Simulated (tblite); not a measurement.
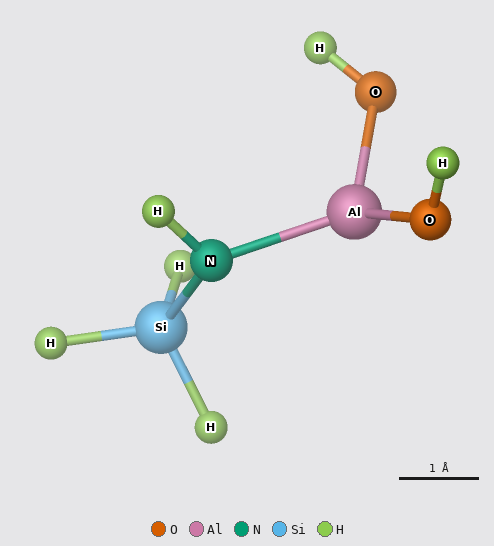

Figure 1. The starting structure (ball-and-stick view, seen at a tilt). Sticks mark near contacts. Bond lengths as drawn: Al–N 1.93 Å, Al–O 1.84 to 1.87 Å, H–N 1.04 Å, H–O 0.98 Å, H–Si 1.42 to 1.43 Å and N–Si 1.81 Å.

**Geometry relaxation of AlSiNH₆O₂**

System: AlSiNH₆O₂, SMILES [OH][Al]([OH])[NH][SiH3].
Method: GFN2-xTB geometry optimisation, gas phase (tblite 0.8.0).

**The input**
```
{"job": {"kind": "relax", "xc": "GFN2-xTB", "basis": "xTB"}, "charge": 0, "multiplicity": 1}
O      0.011008    -2.559498    -0.445969
Al    -0.651425    -0.852656    -0.661522
O     -0.366222    -0.066930    -2.329693
N     -0.430688     0.304173     0.862282
Si    -1.775716     1.472435     1.158002
H      0.877274    -2.897129    -0.743288
H     -0.011855     0.831213    -2.483370
H      0.521413     0.675444     1.034322
H     -2.087501     2.180915    -0.045132
H     -1.396971     2.409739     2.156026
H     -2.943943     0.774986     1.598927
```

The first line tells a small driver script what to run in tblite; the rest is the geometry in Å.

Hardware: 1 CPU thread, shared host.

Launched with:
```bash
OMP_NUM_THREADS=1 python <driver script> task.json out
```

**What the program printed**
```
step      E/eV     max force
  0    -463.11803    3.412
  1    -463.52944    2.795
  2    -464.12904    1.675
  3    -464.23832    1.419
  4    -464.31523    0.663
  5    -464.33944    0.852
  6    -464.37296    0.536
  7    -464.38979    0.432
  8    -464.40985    0.511
  9    -464.44236    0.899
 10    -464.47610    0.911
 11    -464.50606    0.596
 12    -464.52870    0.394
 13    -464.54616    0.429
 14    -464.55281    0.736
 15    -464.57319    0.388
 16    -464.58689    0.339
 17    -464.59903    0.275
 18    -464.60407    0.246
 19    -464.61635    0.282
 20    -464.62621    0.369
 21    -464.63219    0.256
 22    -464.63740    0.271
 23    -464.64150    0.262
 24    -464.65193    0.459
 25    -464.66131    0.476
 26    -464.67174    0.365
 27    -464.67750    0.297
 28    -464.68214    0.505
 29    -464.69050    0.333
 30    -464.70530    0.233
 31    -464.71112    0.250
 32    -464.71258    0.118
 33    -464.71368    0.112
 34    -464.71639    0.108
 35    -464.71883    0.150
 36    -464.72346    0.197
 37    -464.72660    0.220
 38    -464.72784    0.101
 39    -464.72869    0.216
 40    -464.72951    0.134
 41    -464.73086    0.069
 42    -464.73125    0.084
 43    -464.73180    0.077
 44    -464.73228    0.065
 45    -464.73345    0.065
 46    -464.73514    0.084
 47    -464.73712    0.102
 48    -464.73862    0.093
 49    -464.73978    0.100
 50    -464.74133    0.116
 51    -464.74416    0.170
 52    -464.74860    0.201
 53    -464.75334    0.182
 54    -464.75725    0.144
 55    -464.75970    0.208
 56    -464.76038    0.278
 57    -464.76259    0.103
 58    -464.76381    0.148
 59    -464.76668    0.181
 60    -464.76917    0.191
 61    -464.77233    0.153
 62    -464.77429    0.187
 63    -464.77409    0.249
 64    -464.77621    0.185
 65    -464.77670    0.102
 66    -464.77757    0.084
 67    -464.77889    0.105
 68    -464.77942    0.077
 69    -464.78057    0.133
 70    -464.78135    0.078
 71    -464.78254    0.076
 72    -464.78392    0.093
 73    -464.78535    0.092
 74    -464.78713    0.144
 75    -464.78864    0.095
 76    -464.79010    0.124
 77    -464.79075    0.082
 78    -464.79124    0.054
 79    -464.79145    0.072
 80    -464.79170    0.072
 81    -464.79201    0.071
 82    -464.79239    0.087
 83    -464.79271    0.062
 84    -464.79300    0.074
 85    -464.79324    0.051
 86    -464.79345    0.038
 87    -464.79356    0.024
 88    -464.79361    0.022
 89    -464.79364    0.020
 90    -464.79367    0.018
 91    -464.79371    0.021
 92    -464.79377    0.019
 93    -464.79381    0.019
 94    -464.79383    0.015
 95    -464.79384    0.013
 96    -464.79386    0.013
 97    -464.79389    0.018
 98    -464.79393    0.025
 99    -464.79398    0.026
100    -464.79401    0.015
101    -464.79404    0.012
102    -464.79405    0.009
103    -464.79406    0.007
```

**Trajectory as extended XYZ (Å, eV, eV/Å), 19 of the 27 frames kept, from step=0 to step=103**
```
11
Properties=species:S:1:pos:R:3:forces:R:3 step=0 energy=-463.11803
O     0.0110   -2.5595   -0.4460   -0.3830   1.9760  -0.6100
Al   -0.6514   -0.8527   -0.6615    3.2770  -0.3300  -0.8930
O    -0.3662   -0.0669   -2.3297   -0.2410  -0.1400   2.0710
N    -0.4307    0.3042    0.8623   -1.0020   0.4310  -0.4020
Si   -1.7757    1.4724    1.1580    1.4970  -1.2580  -0.4330
H     0.8773   -2.8971   -0.7433   -1.1500   0.4430   0.2520
H    -0.0119    0.8312   -2.4834   -0.6230  -1.1250   0.2070
H     0.5214    0.6754    1.0343   -1.0380  -0.4770  -0.3180
H    -2.0875    2.1809   -0.0451   -0.2330   0.4890  -0.7300
H    -1.3970    2.4097    2.1560    0.4460   0.5580   0.6740
H    -2.9439    0.7750    1.5989   -0.5490  -0.5660   0.1830
11
Properties=species:S:1:pos:R:3:forces:R:3 step=4 energy=-464.31523
O    -0.0121   -2.4114   -0.4972    0.0300  -0.0080   0.0110
Al   -0.3796   -0.8124   -0.6818    0.2500   0.2080   0.5610
O    -0.3790   -0.0887   -2.1638    0.0480  -0.1240  -0.2830
N    -0.4827    0.2731    0.7820   -0.2440   0.5540   0.2710
Si   -1.7405    1.4409    1.1392   -0.0520  -0.0760  -0.1480
H     0.7804   -2.8753   -0.7229   -0.0310  -0.3150  -0.0280
H    -0.0727    0.7454   -2.4732   -0.1310   0.2950  -0.2920
H     0.4402    0.6346    1.0149   -0.2720  -0.1930   0.0500
H    -2.0992    2.2074   -0.0783    0.0120   0.0060   0.1230
H    -1.3569    2.4214    2.1816    0.1890  -0.2890  -0.1890
H    -2.9525    0.7377    1.6002    0.2010  -0.0570  -0.0760
11
Properties=species:S:1:pos:R:3:forces:R:3 step=12 energy=-464.52870
O     0.1079   -2.3287   -0.4790    0.2390  -0.0630   0.0380
Al   -0.2425   -0.7282   -0.6403    0.0180   0.0380   0.1430
O    -0.2471   -0.0740   -2.1628    0.0150   0.1460  -0.1300
N    -0.5327    0.3299    0.8168    0.0930   0.0490  -0.2050
Si   -1.8078    1.4820    1.1049    0.3010  -0.2540  -0.0260
H     0.6541   -3.0664   -0.7215   -0.2140   0.0500   0.0520
H    -0.2541    0.7542   -2.6216   -0.0720  -0.0670  -0.0630
H     0.3681    0.6289    1.1771   -0.2110  -0.0750   0.0640
H    -2.1546    2.2940   -0.0980   -0.0230  -0.1430   0.3260
H    -1.2083    2.3295    2.1521   -0.2260   0.0420  -0.0730
H    -2.9375    0.6517    1.5730    0.0800   0.2760  -0.1270
11
Properties=species:S:1:pos:R:3:forces:R:3 step=16 energy=-464.58689
O     0.1897   -2.2974   -0.4596    0.0200   0.1070   0.0860
Al   -0.2027   -0.7140   -0.6488    0.1970  -0.0280  -0.2750
O    -0.2015   -0.0445   -2.1665   -0.0640  -0.1060   0.0210
N    -0.5153    0.3312    0.7831    0.0150   0.0570   0.0520
Si   -1.7798    1.4587    1.0955   -0.1800   0.2360   0.1000
H     0.5761   -3.1198   -0.7128   -0.0250  -0.1250  -0.0110
H    -0.3244    0.7390   -2.6775   -0.0290   0.0620  -0.0950
H     0.3251    0.6214    1.2528    0.2370  -0.1800   0.0840
H    -2.1809    2.3001   -0.0537    0.0340  -0.0760   0.0850
H    -1.2071    2.3242    2.1431   -0.1610  -0.0140  -0.0410
H    -2.9337    0.6738    1.5449   -0.0430   0.0660  -0.0060
11
Properties=species:S:1:pos:R:3:forces:R:3 step=24 energy=-464.65193
O     0.3194   -2.2443   -0.4305   -0.0370   0.0660  -0.0510
Al   -0.1053   -0.6690   -0.6914   -0.0340  -0.0450  -0.1820
O    -0.2075   -0.0444   -2.2269   -0.0400  -0.0590   0.0550
N    -0.4523    0.3968    0.7318    0.2550  -0.0890  -0.0690
Si   -1.7609    1.4527    1.1065   -0.2750   0.2930   0.2220
H     0.4542   -3.1509   -0.6767    0.0170   0.1680   0.0570
H    -0.3964    0.7125   -2.7637    0.0220  -0.0720   0.0320
H     0.3364    0.4638    1.3605   -0.1480  -0.0550   0.0940
H    -2.1865    2.2907   -0.0230    0.0840  -0.0340  -0.1020
H    -1.2899    2.3502    2.1786   -0.0030  -0.1400  -0.0550
H    -2.9659    0.7147    1.5354    0.1600  -0.0340  -0.0010
11
Properties=species:S:1:pos:R:3:forces:R:3 step=28 energy=-464.68214
O     0.3410   -2.1778   -0.4390   -0.0110  -0.4010   0.0450
Al   -0.1281   -0.6285   -0.7121    0.0980   0.0470  -0.0390
O    -0.2556   -0.0972   -2.2705   -0.0610   0.0880  -0.1310
N    -0.3986    0.4751    0.6909    0.0770   0.1080   0.3430
Si   -1.7611    1.4744    1.1239    0.2370  -0.1550  -0.2110
H     0.4428   -3.1011   -0.6432    0.0270   0.2750   0.0680
H    -0.3855    0.6885   -2.7801   -0.0400   0.0040  -0.0630
H     0.3071    0.3304    1.4142   -0.4770   0.0860  -0.1430
H    -2.1310    2.2579   -0.0649    0.0220  -0.0410   0.0560
H    -1.3476    2.3417    2.2219    0.1250   0.0630   0.0840
H    -2.9380    0.7092    1.5595    0.0020  -0.0730  -0.0080
11
Properties=species:S:1:pos:R:3:forces:R:3 step=36 energy=-464.72346
O     0.3449   -2.1352   -0.3904   -0.0300  -0.0180   0.0220
Al   -0.0906   -0.5842   -0.7348    0.0020   0.0860  -0.0580
O    -0.2840   -0.0830   -2.3023    0.0010   0.0470   0.0660
N    -0.3430    0.5192    0.6819   -0.1930   0.0080   0.0380
Si   -1.7306    1.4740    1.1100    0.0450  -0.0430  -0.0930
H     0.4483   -3.0505   -0.6035    0.0610  -0.0140  -0.0010
H    -0.4408    0.6657   -2.8601   -0.0150  -0.0460   0.0060
H     0.1603    0.2046    1.4995    0.0350  -0.0500   0.0080
H    -2.1022    2.2499   -0.0751    0.0130   0.0020   0.0080
H    -1.3229    2.3286    2.2267    0.0690   0.0460   0.0260
H    -2.8940    0.6836    1.5487    0.0130  -0.0180  -0.0230
11
Properties=species:S:1:pos:R:3:forces:R:3 step=40 energy=-464.72951
O     0.3196   -2.1296   -0.3692    0.0180   0.0280  -0.0290
Al   -0.0909   -0.5734   -0.7341   -0.0220  -0.0580   0.0270
O    -0.2908   -0.0621   -2.2906    0.0160   0.0080  -0.0170
N    -0.3516    0.5095    0.6913   -0.0750  -0.0260  -0.1080
Si   -1.7284    1.4746    1.1017   -0.0120   0.0440   0.0440
H     0.4817   -3.0331   -0.5975    0.0340  -0.0060   0.0040
H    -0.4523    0.6608   -2.8775   -0.0200   0.0110  -0.0280
H     0.1367    0.1647    1.5027    0.0520  -0.0420   0.1150
H    -2.0988    2.2578   -0.0783    0.0130  -0.0110  -0.0040
H    -1.2963    2.3308    2.2117    0.0080   0.0270   0.0100
H    -2.8835    0.6727    1.5404   -0.0120   0.0250  -0.0130
11
Properties=species:S:1:pos:R:3:forces:R:3 step=48 energy=-464.73862
O     0.3340   -2.1260   -0.4001    0.0680  -0.0140  -0.0290
Al   -0.1144   -0.5782   -0.7467   -0.0190  -0.0310   0.0270
O    -0.3044   -0.0435   -2.2979    0.0000   0.0280   0.0240
N    -0.4056    0.4473    0.7173    0.0300   0.0140  -0.0330
Si   -1.7160    1.4999    1.1260   -0.0600  -0.0140  -0.0630
H     0.5862   -3.0202   -0.5800   -0.0060   0.0360  -0.0080
H    -0.4820    0.6491   -2.9178   -0.0040  -0.0340   0.0430
H     0.0811    0.0845    1.5249   -0.0140  -0.0310   0.0150
H    -2.0568    2.2478   -0.0845    0.0180   0.0650  -0.0050
H    -1.2742    2.3777    2.2195    0.0190  -0.0590  -0.0480
H    -2.9027    0.7343    1.5399   -0.0330   0.0400   0.0770
11
Properties=species:S:1:pos:R:3:forces:R:3 step=52 energy=-464.74860
O     0.4036   -2.1128   -0.4593    0.0710  -0.1840   0.0360
Al   -0.1150   -0.5785   -0.7459    0.0260  -0.0660  -0.0050
O    -0.3101   -0.0425   -2.2947   -0.0540   0.1180  -0.0430
N    -0.4420    0.4147    0.7330   -0.0680   0.0160   0.0360
Si   -1.7272    1.5132    1.1187    0.0950  -0.0060   0.0750
H     0.6490   -3.0223   -0.5709   -0.0270   0.1970  -0.0050
H    -0.5216    0.6228   -2.9356    0.0220  -0.0760   0.1060
H     0.0005    0.0235    1.5553   -0.0320  -0.0120  -0.0760
H    -2.0090    2.2705   -0.1000   -0.0360   0.0270   0.0100
H    -1.2468    2.3751    2.2147   -0.0040  -0.0550  -0.0970
H    -2.9361    0.8091    1.5853    0.0060   0.0410  -0.0380
11
Properties=species:S:1:pos:R:3:forces:R:3 step=56 energy=-464.76038
O     0.4608   -2.1203   -0.5013   -0.0050   0.1830   0.0550
Al   -0.1328   -0.6087   -0.7472   -0.0280   0.0060  -0.0130
O    -0.3363    0.0218   -2.2531    0.0310  -0.1950   0.1950
N    -0.5547    0.3028    0.7578    0.0310  -0.0060  -0.0700
Si   -1.7178    1.5281    1.1173   -0.0620   0.1040  -0.0480
H     0.8356   -2.9805   -0.5660    0.0710  -0.1810  -0.0420
H    -0.5853    0.5838   -2.9640   -0.0510   0.1700  -0.1350
H    -0.1385   -0.1064    1.5812   -0.0050  -0.0710   0.0180
H    -1.9466    2.3092   -0.0972   -0.0420  -0.0260  -0.0410
H    -1.1634    2.3944    2.1587    0.0810   0.0210   0.1050
H    -2.9757    0.9485    1.6143   -0.0210  -0.0060  -0.0250
11
Properties=species:S:1:pos:R:3:forces:R:3 step=64 energy=-464.77621
O     0.5872   -2.0870   -0.5364   -0.0600   0.1680   0.0470
Al   -0.1647   -0.6403   -0.7388    0.0050   0.0490  -0.0050
O    -0.4292    0.0379   -2.2095    0.0120  -0.0640  -0.0170
N    -0.6884    0.2024    0.7732    0.0050  -0.0740   0.0050
Si   -1.6844    1.5771    1.1106   -0.0260  -0.0180   0.0080
H     1.0861   -2.8842   -0.5660    0.0640  -0.1450  -0.0250
H    -0.6604    0.5425   -2.9723   -0.0150   0.0310   0.0210
H    -0.4367   -0.3299    1.5957   -0.0080   0.0300  -0.0190
H    -1.8560    2.3215   -0.1349   -0.0010   0.0160   0.0050
H    -1.0189    2.3891    2.1397    0.0270  -0.0010  -0.0070
H    -2.9893    1.1434    1.6393   -0.0030   0.0090  -0.0150
11
Properties=species:S:1:pos:R:3:forces:R:3 step=68 energy=-464.77942
O     0.6180   -2.0688   -0.5211    0.0130  -0.0110   0.0320
Al   -0.1487   -0.6306   -0.7374    0.0080  -0.0430  -0.0240
O    -0.4259    0.0232   -2.2174    0.0360  -0.0680   0.0060
N    -0.6837    0.2045    0.7713   -0.0720   0.0170  -0.0200
Si   -1.6843    1.5769    1.1083    0.0120   0.0020  -0.0130
H     1.0659   -2.8997   -0.5724   -0.0240   0.0610  -0.0200
H    -0.6749    0.5463   -2.9611   -0.0240   0.0520  -0.0070
H    -0.4559   -0.3338    1.5944    0.0390  -0.0220   0.0290
H    -1.8691    2.3283   -0.1324    0.0270   0.0070   0.0120
H    -1.0033    2.3753    2.1380   -0.0010   0.0170  -0.0060
H    -2.9926    1.1511    1.6303   -0.0140  -0.0130   0.0100
11
Properties=species:S:1:pos:R:3:forces:R:3 step=76 energy=-464.79010
O     0.6624   -2.0498   -0.4621    0.0400  -0.1170   0.0010
Al   -0.1614   -0.6535   -0.7373   -0.0110  -0.0430  -0.0400
O    -0.4137   -0.0676   -2.2574    0.0720  -0.0520   0.0520
N    -0.7734    0.1601    0.7501    0.0530  -0.0020   0.0750
Si   -1.6884    1.5840    1.1054   -0.0420  -0.0100  -0.0120
H     1.1177   -2.8634   -0.6297   -0.0400   0.1090   0.0010
H    -0.6999    0.5946   -2.8645   -0.0580   0.0620  -0.0550
H    -0.4973   -0.3523    1.5775   -0.0240   0.0030  -0.0370
H    -1.8374    2.3528   -0.1291   -0.0100   0.0080  -0.0300
H    -0.9541    2.3618    2.1112   -0.0040   0.0190   0.0420
H    -3.0091    1.2060    1.6364    0.0250   0.0220   0.0050
11
Properties=species:S:1:pos:R:3:forces:R:3 step=80 energy=-464.79170
O     0.6566   -2.0539   -0.4556   -0.0140  -0.0120   0.0050
Al   -0.1704   -0.6610   -0.7403    0.0040   0.0210   0.0120
O    -0.4162   -0.0662   -2.2584    0.0160   0.0360  -0.0340
N    -0.7712    0.1554    0.7536   -0.0020   0.0300  -0.0250
Si   -1.6842    1.5829    1.1032    0.0220   0.0310   0.0000
H     1.1414   -2.8454   -0.6316    0.0120  -0.0130  -0.0220
H    -0.7068    0.5958   -2.8686   -0.0070  -0.0500   0.0510
H    -0.5192   -0.3696    1.5788    0.0030  -0.0220   0.0100
H    -1.8276    2.3512   -0.1342   -0.0080  -0.0150  -0.0060
H    -0.9539    2.3652    2.1122   -0.0070  -0.0060   0.0050
H    -3.0031    1.2184    1.6413   -0.0170   0.0000   0.0020
11
Properties=species:S:1:pos:R:3:forces:R:3 step=88 energy=-464.79361
O     0.6532   -2.0647   -0.4457    0.0090  -0.0090  -0.0060
Al   -0.1601   -0.6629   -0.7360   -0.0010   0.0050   0.0050
O    -0.3859   -0.0724   -2.2606   -0.0030   0.0020  -0.0080
N    -0.7710    0.1634    0.7480    0.0040  -0.0080   0.0160
Si   -1.6837    1.5903    1.1025    0.0000  -0.0010  -0.0040
H     1.1464   -2.8434   -0.6578   -0.0130   0.0170  -0.0060
H    -0.7313    0.5881   -2.8421    0.0050  -0.0110   0.0110
H    -0.5314   -0.3704    1.5723   -0.0040  -0.0010  -0.0010
H    -1.8321    2.3495   -0.1397    0.0030   0.0030   0.0040
H    -0.9539    2.3640    2.1175    0.0000   0.0110  -0.0050
H    -3.0049    1.2312    1.6422    0.0000  -0.0070  -0.0060
11
Properties=species:S:1:pos:R:3:forces:R:3 step=92 energy=-464.79377
O     0.6558   -2.0624   -0.4442    0.0000   0.0060   0.0000
Al   -0.1585   -0.6611   -0.7344   -0.0020  -0.0100   0.0020
O    -0.3832   -0.0771   -2.2622    0.0030  -0.0070   0.0170
N    -0.7725    0.1615    0.7503    0.0030  -0.0020   0.0010
Si   -1.6828    1.5905    1.1025    0.0130   0.0050   0.0110
H     1.1477   -2.8392   -0.6641    0.0000  -0.0030  -0.0090
H    -0.7358    0.5858   -2.8360   -0.0030   0.0090  -0.0100
H    -0.5383   -0.3773    1.5728   -0.0050   0.0050   0.0040
H    -1.8293    2.3503   -0.1390    0.0040   0.0050  -0.0110
H    -0.9527    2.3679    2.1152   -0.0050   0.0010  -0.0070
H    -3.0050    1.2338    1.6395   -0.0070  -0.0100   0.0010
11
Properties=species:S:1:pos:R:3:forces:R:3 step=100 energy=-464.79401
O     0.6572   -2.0650   -0.4426   -0.0040   0.0110  -0.0020
Al   -0.1568   -0.6616   -0.7278    0.0000  -0.0070  -0.0070
O    -0.3847   -0.0749   -2.2540   -0.0040   0.0060  -0.0030
N    -0.7688    0.1629    0.7563    0.0030   0.0000  -0.0070
Si   -1.6815    1.5923    1.1013    0.0000  -0.0060  -0.0020
H     1.1442   -2.8396   -0.6817   -0.0010   0.0010  -0.0040
H    -0.7365    0.5824   -2.8353    0.0070  -0.0080   0.0110
H    -0.5437   -0.3772    1.5800    0.0030   0.0000   0.0140
H    -1.8234    2.3496   -0.1429   -0.0030  -0.0030  -0.0040
H    -0.9582    2.3780    2.1115    0.0020   0.0000   0.0050
H    -3.0026    1.2258    1.6357   -0.0030   0.0070  -0.0030
11
Properties=species:S:1:pos:R:3:forces:R:3 step=103 energy=-464.79406
O     0.6580   -2.0652   -0.4416   -0.0020  -0.0020  -0.0020
Al   -0.1563   -0.6625   -0.7276   -0.0020   0.0050   0.0040
O    -0.3838   -0.0771   -2.2541    0.0010  -0.0040   0.0030
N    -0.7664    0.1644    0.7561    0.0030  -0.0030   0.0040
Si   -1.6819    1.5920    1.1013    0.0000   0.0000   0.0000
H     1.1396   -2.8413   -0.6866    0.0010   0.0010  -0.0020
H    -0.7350    0.5831   -2.8319   -0.0020   0.0060  -0.0040
H    -0.5393   -0.3738    1.5809    0.0030   0.0010   0.0060
H    -1.8241    2.3483   -0.1434   -0.0030  -0.0020  -0.0030
H    -0.9619    2.3799    2.1129    0.0010  -0.0060  -0.0020
H    -3.0034    1.2249    1.6346    0.0000   0.0050  -0.0040
```

**Summary**

- outcome: converged
- total energy: −464.7941 eV
- wall time: 1.1 s
- peak memory: 0.16 GiB

Hardware: one thread of Arm Neoverse V1. The machine was shared with other jobs.
